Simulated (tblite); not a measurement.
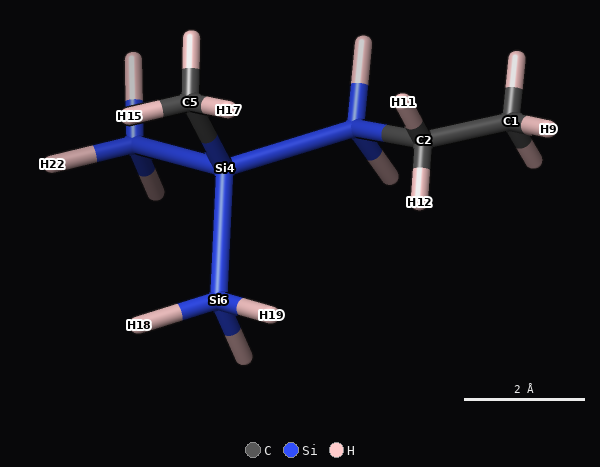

Fig. 1: The structure as given in the input (stick view, seen at a tilt; atoms are numbered from 1 in the order of the input). Bond lengths as drawn: C–C 1.52 Å, C–H 1.09 Å, C–Si 1.91 to 1.92 Å, H–Si 1.46 to 1.47 Å and Si–Si 2.34 Å.

# C$_{3}$H$_{16}$Si$_{4}$: frequency calculation

The run: frequency calculation of C$_{3}$H$_{16}$Si$_{4}$, SMILES CC[SiH2][Si](C)([SiH3])[SiH3]. Method and program: GFN2-xTB harmonic vibrations, gas phase (tblite 0.8.0).

It belongs to a series of runs on one base structure; here: H on Si replaced by C2H5.

The input:
```
{"job": {"kind": "ir", "xc": "GFN2-xTB", "basis": "xTB"}, "charge": 0, "multiplicity": 1}
C      3.674975    -0.397573    -0.100926
C      2.193075    -0.677171     0.112874
Si     1.082745     0.829788    -0.262185
Si    -1.179027     0.249009    -0.061734
C     -1.423433    -0.363398     1.745598
Si    -1.773766    -1.555300    -1.432091
Si    -2.603054     2.082335    -0.315518
H      3.861990    -0.107330    -1.132453
H      4.277533    -1.277966     0.120320
H      4.008117     0.413535     0.543066
H      2.038798    -1.001764     1.143788
H      1.894294    -1.515478    -0.520029
H      1.529284     1.918107     0.623371
H      1.408436     1.276847    -1.625691
H     -2.456474    -0.644032     1.933342
H     -1.159937     0.407846     2.464492
H     -0.807791    -1.233141     1.959338
H     -3.159214    -2.003959    -1.258073
H     -0.946887    -2.749662    -1.223221
H     -1.629692    -1.201398    -2.847240
H     -2.502995     2.635059    -1.668234
H     -4.016895     1.754558    -0.108121
H     -2.314835     3.188075     0.602329
```

The first line tells a small driver script what to run in tblite; the rest is the geometry in Å.

Run as:
```bash
OMP_NUM_THREADS=1 python <driver script> task.json out
```

What the program printed:
```
mode    cm-1     km/mol
  1       9.3      0.02
  2      30.0      0.01
  3      42.5      0.29
  4      52.1      0.12
  5      56.3      0.67
  6      83.4      2.05
  7     103.6      1.92
  8     117.7      2.78
  9     142.9      7.51
 10     146.9      1.56
 11     157.4      8.88
 12     220.8      0.26
 13     248.2      6.50
 14     340.1      3.87
 15     370.4      2.92
 16     385.5      4.64
 17     389.1     12.19
 18     398.0      0.02
 19     427.8     42.69
 20     474.2      5.20
 21     477.9      6.47
 22     550.0      4.53
 23     665.7    555.28
 24     693.9      9.34
 25     700.4     22.93
 26     741.4     27.98
 27     751.1   1065.39
 28     782.9    336.91
 29     802.6     34.37
 30     803.4     66.14
 31     808.4     46.85
 32     817.5    198.46
 33     821.6    209.28
 34     826.6     38.16
 35     837.0    293.70
 36     981.3      7.72
 37    1019.3     18.98
 38    1076.7     24.48
 39    1248.4      0.80
 40    1293.0      2.14
 41    1369.7      3.60
 42    1419.1      0.47
 43    1491.2      0.88
 44    1499.5      0.13
 45    1500.4      0.23
 46    1510.7      0.66
 47    1512.5      3.96
 48    2161.6    294.04
 49    2176.7    112.61
 50    2206.0    264.66
 51    2214.6     56.93
 52    2221.2    198.95
 53    2224.5    444.55
 54    2228.1    325.98
 55    2235.8    548.94
 56    2958.2     42.06
 57    2975.0     38.58
 58    3004.7     59.49
 59    3022.7     32.01
 60    3023.6     27.52
 61    3025.9     50.49
 62    3029.4      1.82
 63    3032.7     24.55
```

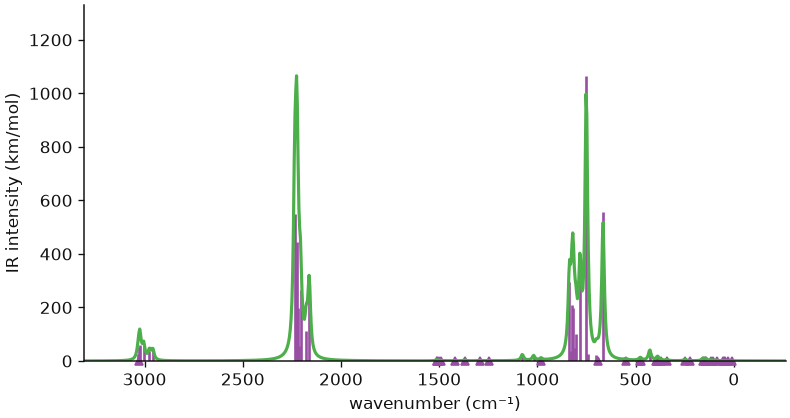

Fig. 2: Harmonic infrared spectrum, unscaled: sticks (degenerate modes added up, dark ones marked on the axis) with a Lorentzian envelope of 16 cm⁻¹ full width, scaled to the tallest stick. 63 modes from 9 to 3033 cm⁻¹, none imaginary. The strongest line is at 751 cm⁻¹ (1065 km/mol).

Key numbers:

```json
{"quantity": "outcome", "value": "converged"}
{"quantity": "total energy", "value": "−583.5846 eV"}
{"quantity": "zero-point energy", "value": "104.2720 kcal/mol"}
{"quantity": "hardware", "value": "1 CPU thread, shared host"}
{"quantity": "wall time", "value": "2.4 s"}
{"quantity": "peak memory", "value": "0.18 GiB"}
```

Hardware used: one thread of Arm Neoverse N1. The machine was shared with other jobs.
